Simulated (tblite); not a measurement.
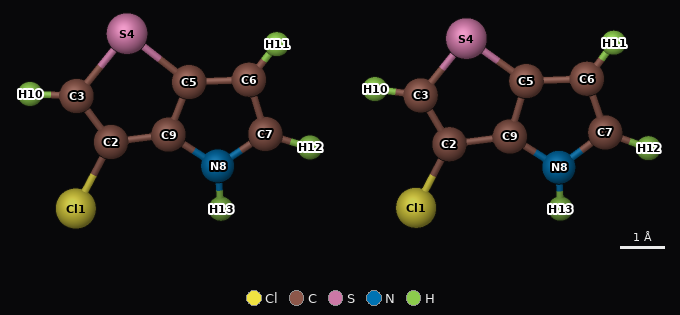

Two geometries of C$_{6}$H$_{4}$ClNS, drawn at one scale. One is the start of a relaxation, the other its converged end. The picture is a ball-and-stick view, seen at a tilt.

Theory: GFN2-xTB geometry optimisation, gas phase (tblite). 

> Which one is relaxed?

The right one is the relaxed one. H10 moves most after the best rigid fit: 0.17 Å. Largest moves by element: H 0.17 Å, S 0.12 Å, C 0.10 Å, N 0.04 Å, Cl 0.02 Å. Near-neighbour distances that change, for instance: C3–S4 1.911 → 1.735 Å, S4–C5 1.860 → 1.729 Å, Cl1–C2 1.808 → 1.723 Å, C2–C9 1.342 → 1.413 Å. Bond angles that change, for instance: Cl1–C2–C3 117.8° → 124.4°, C2–C3–S4 106.9° → 113.3°, C3–C2–C9 118.1° → 111.7°. Over 25 geometry steps the energy falls by 77.5 kJ/mol.

Cost: the GFN2-xTB geometry optimisation behind this (13 atoms in its input) took 0.34 s (wall time) on one thread of Intel Xeon at 2.7 GHz, with a peak memory of 0.18 GiB. The host was shared with other jobs.
